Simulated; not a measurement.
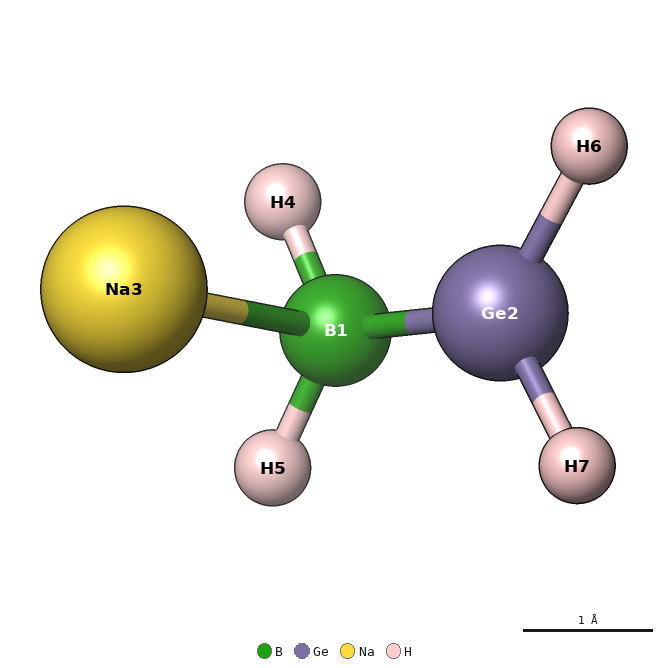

The atoms are numbered. The computed structure is the end point of a PBE0-D4/def2-TZVP optimisation. No frequency run is at hand to confirm it as a minimum.

Give these bond angles: Ge2–B1–Na3, Ge2–B1–H4, Na3–B1–H4, H4–B1–H5, B1–Ge2–H6, H6–Ge2–H7.

| angle | degrees |
| --- | --- |
| Ge2–B1–Na3 | 81.7 |
| Ge2–B1–H4 | 119.7 |
| Na3–B1–H4 | 90.7 |
| H4–B1–H5 | 120.0 |
| B1–Ge2–H6 | 125.5 |
| H6–Ge2–H7 | 108.8 |

The PBE0-D4/def2-TZVP relaxation behind this (7 atoms in its input) needed 70 s (wall time) on 2 threads of Intel Xeon Platinum 8488C. The host was shared, and the program was a development build.
